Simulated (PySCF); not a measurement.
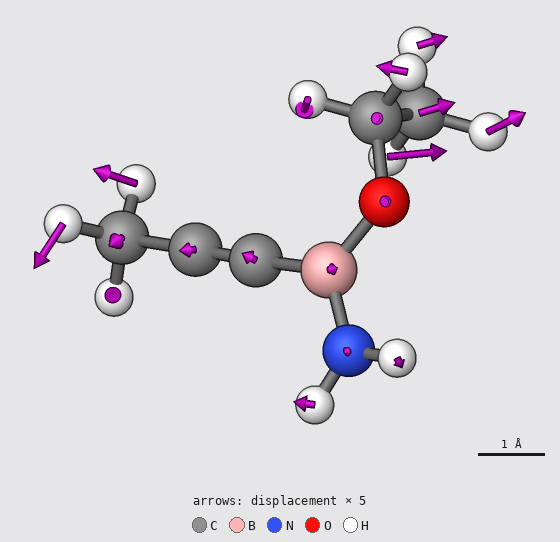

This is a relaxation of C5H10BNO. The starting structure is drawn; purple arrows show the displacements, magnified 5 times. The two geometries are superimposed by the best rigid fit.

The picture is a ball-and-stick view, seen at a tilt.

The start comes from GFN2-xTB. Its atoms were then displaced at random by about 0.01 Å.

Method: PBE0-D3(BJ)/def2-SVP geometry optimisation, gas phase (PySCF). 

Question: What happened in the run?

Answer: Over 6 geometry steps the energy falls by 0.185 eV. An H atom moves most after the best rigid fit: 0.19 Å. By element the largest moves are H 0.19 Å, C 0.12 Å, B 0.04 Å, O 0.04 Å, N 0.02 Å. Near-neighbour distances that change, for instance: B–C 1.486 → 1.546 Å, C–C 1.481 → 1.452 Å, B–O 1.396 → 1.368 Å, C–H 1.075 → 1.101 Å. Bond angles that change, for instance: H–C–H 111.9° → 107.9°, N–B–O 114.4° → 117.9°, C–C–H 108.1° → 110.9°.

The PBE0-D3(BJ)/def2-SVP geometry optimisation behind this (18 atoms in its input) needed 80 s (wall time) on one thread of Intel Xeon Platinum 8488C, with a peak memory of 0.66 GiB. The host was shared with other jobs.
